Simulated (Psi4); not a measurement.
# C3N (SMILES [C]#CC#N): UB3LYP5/Sadlej-LPol-ds (density fitting)

What is the energy change on altering one bond length of C3N at UB3LYP5/Sadlej-LPol-ds (density fitting)? 

The results are computed with Psi4 1.11.

7 further runs of the same task are left out: 5 that didn't finish, 2 set aside as unsound or not needed.

## Step 1: The system as given

C3N has 4 atoms, charge 0, and is taken as a doublet. As SMILES, `[C]#CC#N`. The shape is that of a GFN2-xTB optimisation.

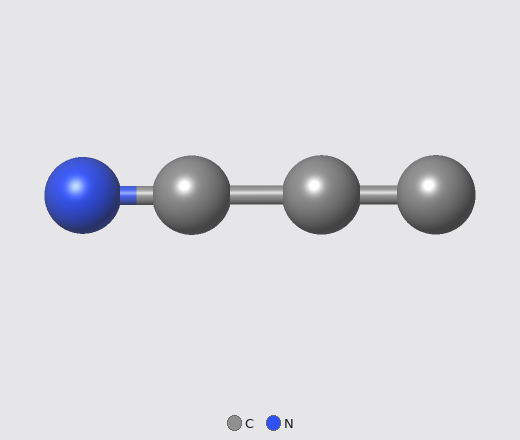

The structure, seen from a chosen angle (carbon grey, nitrogen blue).

## Step 2: Energy and gradient at UB3LYP5/Sadlej-LPol-ds (density fitting)

File job.json:

```json
{
  "schema_name": "qcschema_input",
  "schema_version": 1,
  "molecule": {
    "schema_name": "qcschema_molecule",
    "schema_version": 2,
    "symbols": ["C", "C", "C", "N"],
    "geometry": [1.68246096, -1.47555485, 2.74267291, 0.59993135, -0.52526827, 0.9797852, -0.62714341, 0.54934338, -1.02247411, -1.65524891, 1.45147974, -2.699984],
    "molecular_charge": 0,
    "molecular_multiplicity": 2,
    "fix_symmetry": "c1"
  },
  "driver": "gradient",
  "model": {
    "method": "b3lyp5",
    "basis": "Sadlej-LPol-ds"
  },
  "keywords": {
    "reference": "uks",
    "scf_type": "mem_df"
  }
}
```

On the command line:

```console
$ psi4 --qcschema job.json -n 1 --memory 1600MB
```

stdout:

```text
[...]
  Running in c1 symmetry.
[...]
  Nuclear repulsion =   71.393833710623980
[...]
  Multiplicity = 2
[...]
  Nalpha       = 13
  Nbeta        = 12
[...]
    Number of basis functions: 144
[...]
   @DF-UKS iter   1:  -168.54125787766952   -4.93590e-01   5.37807e-03 DIIS/ADIIS
[...]
   @DF-UKS iter  19:  -168.82235718996191   -7.04858e-11   7.78225e-09 DIIS
[...]
   @S^2 Observed:                7.850682537E-01
[...]
    Orbital Energies [Eh]
    ---------------------
    Alpha Occupied:
       1A    -14.350246     2A    -10.295279     3A    -10.254362
       4A    -10.251719     5A     -0.949429     6A     -0.839081
       7A     -0.699125     8A     -0.454518     9A     -0.422381
      10A     -0.422381    11A     -0.399878    12A     -0.338558
      13A     -0.338558
    Alpha Virtual:
      14A     -0.078433    15A     -0.078433    16A     -0.003859
      17A      0.015472    18A      0.024632    19A      0.024632
      20A      0.039858    21A      0.052504    22A      0.052505
      23A      0.078103    24A      0.090074    25A      0.090074
[...]
  @DF-UKS Final Energy:  -168.82235718996191
   => Energetics <=
    Nuclear Repulsion Energy =             71.3938337106239800
    One-Electron Energy =                -367.6086277469876791
    Two-Electron Energy =                 145.9209157914396826
    DFT Exchange-Correlation Energy =     -18.5284789450379179
    Empirical Dispersion Energy =           0.0000000000000000
    VV10 Nonlocal Energy =                  0.0000000000000000
    Total Energy =                       -168.8223571899619060
[...]
 Multipole Moments:
 ------------------------------------------------------------------------------------
     Multipole            Electronic (a.u.)      Nuclear  (a.u.)        Total (a.u.)
 ------------------------------------------------------------------------------------
 L = 1.  Multiply by 2.5417464519 to convert [e a0] to [Debye]
 Dipole X            :          0.5486996            0.0024422            0.5511418
 Dipole Y            :         -0.4805290           -0.0021416           -0.4826705
 Dipole Z            :          0.8959868            0.0039836            0.8999705
 Magnitude           :                                                    1.1604632
[...]
  -Total Gradient:
     Atom            X                  Y                   Z
    ------   -----------------  -----------------  -----------------
       1        0.001195257335    -0.001042048803     0.001951685171
       2       -0.003177093628     0.002794337365    -0.005195295116
       3       -0.008646525732     0.007546429735    -0.014091849973
       4        0.010629536041    -0.009299735748     0.017337417746
[...]
```

The result, in JSON:

```text
{
 "driver": "gradient",
 "model": {
  "method": "b3lyp5",
  "basis": "Sadlej-LPol-ds"
 },
 "success": true,
 "return_result": [0.0011952573351027562, -0.0010420488034854347, 0.0019516851706803395, -0.0031770936283120055, 0.0027943373654526343, -0.0051952951156835625, -0.00864652573212353, 0.007546429735300883, -0.014091849973112039, 0.010629536040593912, -0.00929973574788423, 0.01733741774609998],
 "properties": {
  "calcinfo_nbasis": 144,
  "calcinfo_nmo": 144,
  "calcinfo_nalpha": 13,
  "calcinfo_nbeta": 12,
  "calcinfo_natom": 4,
  "nuclear_repulsion_energy": 71.39383371062398,
  "return_energy": -168.8223571899619,
  "return_gradient": [0.0011952573351027562, -0.0010420488034854347, 0.0019516851706803395, -0.0031770936283120055, 0.0027943373654526343, -0.0051952951156835625, -0.00864652573212353, 0.007546429735300883, -0.014091849973112039, 0.010629536040593912, -0.00929973574788423, 0.01733741774609998],
  "scf_one_electron_energy": -367.6086277469877,
  "scf_two_electron_energy": 145.92091579143968,
  "scf_xc_energy": -18.528478945037918,
  "scf_dipole_moment": [0.5511417714351621, -0.4826705132771518, 0.8999704528076689],
  "scf_total_energy": -168.8223571899619,
  "scf_total_gradient": [0.0011952573351027562, -0.0010420488034854347, 0.0019516851706803395, -0.0031770936283120055, 0.0027943373654526343, -0.0051952951156835625, -0.00864652573212353, 0.007546429735300883, -0.014091849973112039, 0.010629536040593912, -0.00929973574788423, 0.01733741774609998],
  "scf_iterations": 19
 }
}
```

It took 26 s on 1 thread of AMD EPYC 7R43 (Zen 3), shared host; peak memory 0.63 GiB.

## Step 3: The distorted shape, same level

File job.dat:

```
memory 1.6 GB

molecule molecule1 {
  0 2
  C      1.344876    -1.178908     2.193075
  C      0.772026    -0.676038     1.260195
  C     -0.331870     0.290700    -0.541070
  N     -0.875920     0.768090    -1.428770
  symmetry c1
}

set basis Sadlej-LPol-ds
set reference uks
set scf_type mem_df

energy_value, wavefunction = gradient('b3lyp5', return_wfn=True)
print_variables()
```

On the command line:

```console
$ psi4 job.dat job.out -n 1
```

job.out:

```text
[...]
  Running in c1 symmetry.
[...]
  Nuclear repulsion =   59.980446027560440
[...]
  Multiplicity = 2
[...]
  Nalpha       = 13
  Nbeta        = 12
[...]
    Number of basis functions: 144
[...]
   @DF-UKS iter   1:  -168.32508758164005   -7.48697e-01   5.81225e-03 ADIIS/DIIS
[...]
   @DF-UKS iter  22:  -168.63632792581257   -4.30305e-11   3.77647e-09 DIIS
[...]
   @S^2 Observed:                8.900398118E-01
[...]
    Orbital Energies [Eh]
    ---------------------
    Alpha Occupied:
       1A    -14.374614     2A    -10.302971     3A    -10.288837
       4A    -10.286410     5A     -0.966082     6A     -0.813860
       7A     -0.516091     8A     -0.452482     9A     -0.407280
      10A     -0.398104    11A     -0.398104    12A     -0.353413
      13A     -0.353413
    Alpha Virtual:
      14A     -0.211239    15A     -0.038844    16A     -0.038844
      17A      0.004041    18A      0.016983    19A      0.017450
      20A      0.017451    21A      0.029811    22A      0.029811
      23A      0.038408    24A      0.057156    25A      0.057156
[...]
  @DF-UKS Final Energy:  -168.63632792581257
   => Energetics <=
    Nuclear Repulsion Energy =             59.9804460275604399
    One-Electron Energy =                -344.7456866683717180
    Two-Electron Energy =                 134.4759135750768166
    DFT Exchange-Correlation Energy =     -18.3470008600781220
    Empirical Dispersion Energy =           0.0000000000000000
    VV10 Nonlocal Energy =                  0.0000000000000000
    Total Energy =                       -168.6363279258125658
[...]
 Multipole Moments:
 ------------------------------------------------------------------------------------
     Multipole            Electronic (a.u.)      Nuclear  (a.u.)        Total (a.u.)
 ------------------------------------------------------------------------------------
 L = 1.  Multiply by 2.5417464519 to convert [e a0] to [Debye]
 Dipole X            :          0.4142343            0.0030759            0.4173102
 Dipole Y            :         -0.3629090           -0.0026965           -0.3656055
 Dipole Z            :          0.6761982            0.0050177            0.6812159
 Magnitude           :                                                    0.8785615
[...]
  -Total Gradient:
     Atom            X                  Y                   Z
    ------   -----------------  -----------------  -----------------
       1       -0.000098201275     0.000109899720    -0.000126773410
       2        0.037941958287    -0.033259306800     0.061858481689
       3       -0.048786133580     0.042741839028    -0.079581580861
       4        0.010943576063    -0.009593476268     0.017851847714
[...]
```

Run time: 27 s. Hardware: 1 thread of AMD EPYC 7R43 (Zen 3), shared host; peak memory 0.63 GiB.

## Step 4: Outcome

At UB3LYP5/Sadlej-LPol-ds (density fitting):

```
                                                         quantity          value
                                        first shape: total energy  -168.82236 Eh
                                       first shape: dipole moment         2.95 D
                  first shape: HOMO energy (highest over α and β)       -8.88 eV
                   first shape: LUMO energy (lowest over α and β)       -6.48 eV
                                                first shape: ⟨S²⟩          0.785
                            first shape: largest force on an atom     1.150 eV/Å
                                    distorted shape: total energy  -168.63633 Eh
                                   distorted shape: dipole moment         2.23 D
              distorted shape: HOMO energy (highest over α and β)       -9.39 eV
               distorted shape: LUMO energy (lowest over α and β)       -7.03 eV
                                            distorted shape: ⟨S²⟩          0.890
                        distorted shape: largest force on an atom     5.279 eV/Å
energy change with the C2–C3 bond stretched from 1.367 to 2.323 Å       5.062 eV
```

**Reading.** With the C2–C3 bond stretched from 1.367 to 2.323 Å the energy rises by 5.06 eV (488 kJ/mol). The first shape isn't relaxed at this level, so the change isn't measured from a minimum. The largest force (first shape) is 1.15 eV/Å: the shape isn't a stationary point for this species at this level. ⟨S²⟩ (distorted shape) is 0.89 where a pure doublet has 0.75: the reference is spin-contaminated.
